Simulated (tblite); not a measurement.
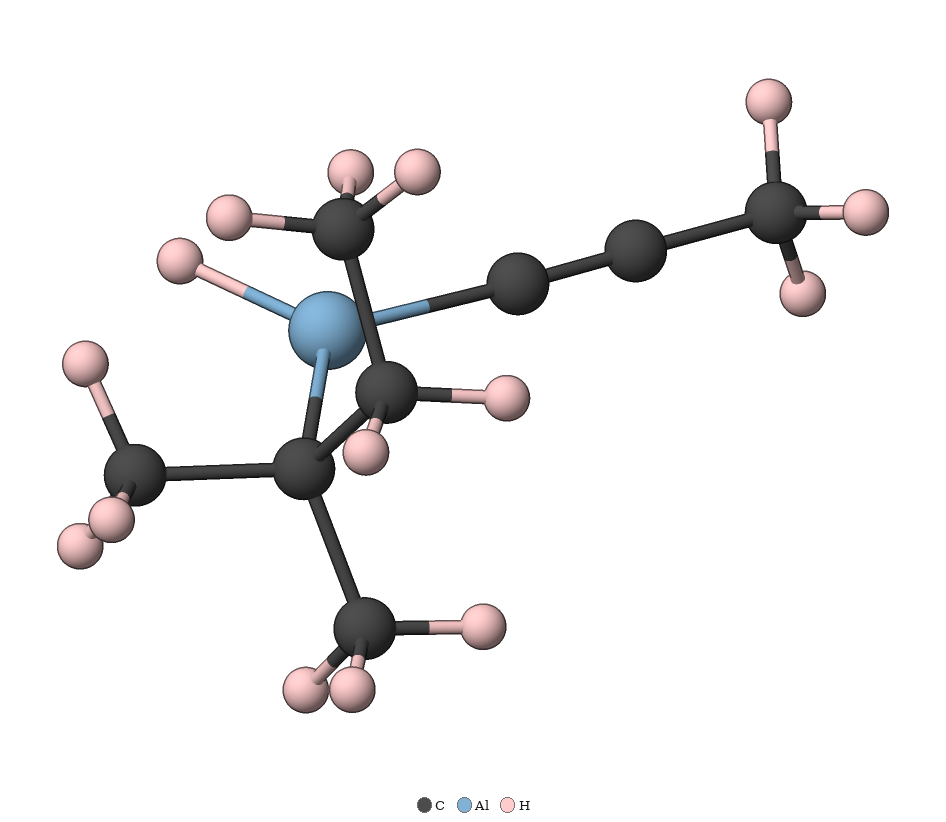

(Drawn from a calculation with tblite.)

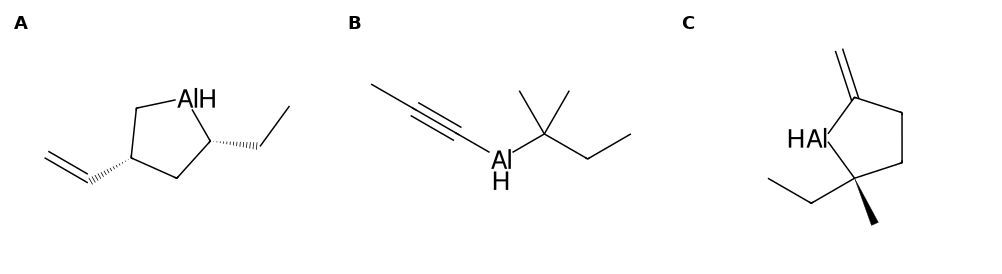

**The first picture shows one of the molecules drawn in the second. Which?**

B, `CC#[C][AlH][C](C)(C)CC`.

Cost: 3 timed runs behind this (inputs of 24 atoms) took 2.1 to 2.2 s of wall time each, on one thread of Arm Neoverse N1. The hosts were shared, so the times are rough.
